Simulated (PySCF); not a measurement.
```xyz
3

O    -1.4309   -0.6730    0.0710
P     0.0036   -0.4508   -0.0844
O     1.4389   -0.2208    0.0760
```

Geometry: GFN2-xTB, normal-mode sample at 1000 K.

All numbers below come from PBE0/pcSseg-1, SCF density, gas phase, non-relativistic in PySCF.

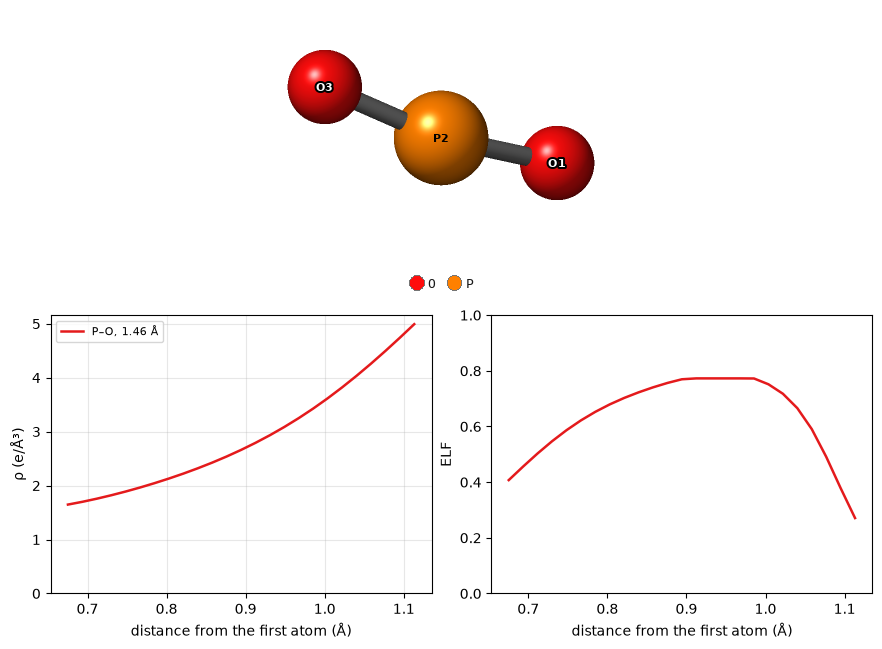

O$_{2}$P (charge +1). Total electron density and electron localisation function along straight lines between neighbouring atoms. The curves leave out the atomic cores. The structure is drawn too.

Q: What can be read from the curves?

A: P–O (1.46 Å): ρ at the midpoint is about 1.8 e/Å³; the ELF peaks at about 0.75 in the valence shell of O, 0.5 Å from its nucleus, and is about 0.55 at the midpoint.

Time and hardware: the PBE0/pcSseg-1 NMR shielding run behind this (3 atoms in its input) needed 2.6 s of wall time on one thread of Intel Xeon Platinum 8488C, with a peak memory of 0.28 GiB. The host was shared, so the time is rough.
